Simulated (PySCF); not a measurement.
The calculation's input:

```
{"job": {"kind": "uv", "xc": "PBE0", "basis": "def2-SVPD", "nstates": 8, "ntriplets": 3}, "charge": 0, "multiplicity": 1}
C     -1.049239    -0.653781     1.644905
Si    -0.891938    -0.536769    -0.251054
C     -2.311703     0.528978    -0.939994
Si     1.172488     0.417571    -0.842702
P      2.900491    -0.948767    -1.251883
C      1.831408     1.419137     0.660380
O      2.469452     0.906825     1.546026
H     -0.225194    -1.216553     2.074228
H     -1.039194     0.332445     2.102314
H     -1.972373    -1.143571     1.942810
H     -1.026367    -1.895943    -0.815889
H     -3.279826     0.117643    -0.670094
H     -2.270248     0.586636    -2.023264
H     -2.267636     1.544188    -0.555946
H      1.138571     1.396814    -1.945048
H      3.082148    -1.267683     0.079424
H      2.139055    -2.082538    -1.487419
H      1.591348     2.501687     0.721550
```

Run with:

```sh
OMP_NUM_THREADS=1 python probes_run.py task.json out
```

Geometry: GFN2-xTB.

Method: PySCF 2.14.0, PBE0/def2-SVPD, SCF density, gas phase.

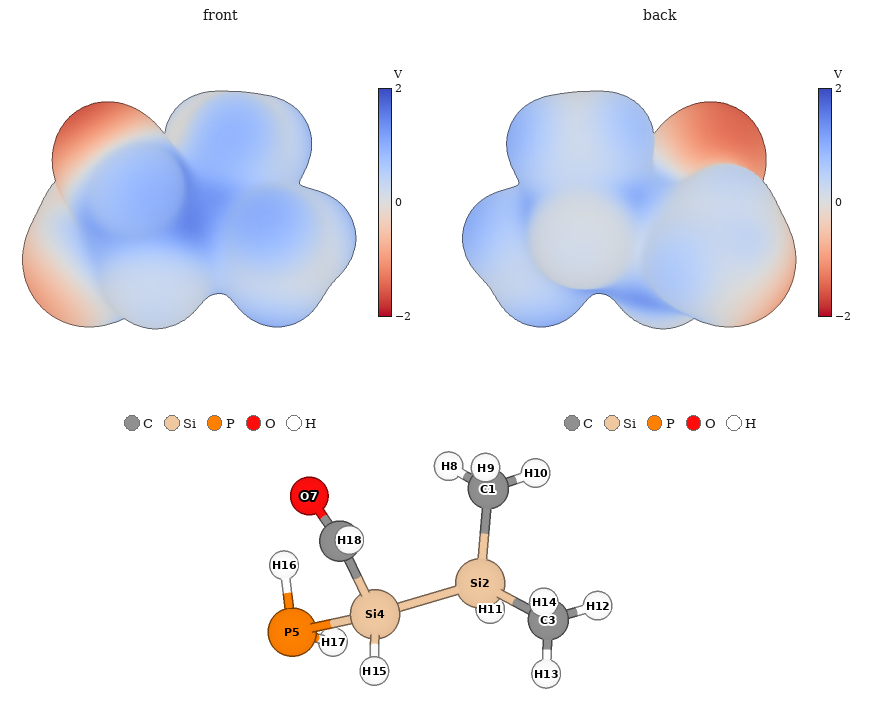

C₃H₁₁OPSi₂. The molecular electrostatic potential painted on the density surface at 0.002 e/bohr³, seen from the front and from behind; red is negative and blue positive. The bare structure is drawn below in the same view.

**Which sites attract a positive test charge, and which a negative one?**

A positive charge is drawn to the negative regions and a negative charge to the positive ones. The most negative region (about −1.5 V) lies over O7, the most positive (about +1.3 V) over Si2, Si4 and C6. O7 is a likely acceptor of a hydrogen bond.

**What dipole moment does the calculation give?**

Its dipole moment is 2.97 D.

Timing: the TDDFT PBE0/def2-SVPD run behind this (18 atoms in its input) took 2.6 min of wall time on one thread of Intel Xeon at 2.5 GHz, with a peak memory of 0.99 GiB. The host was shared with other jobs.
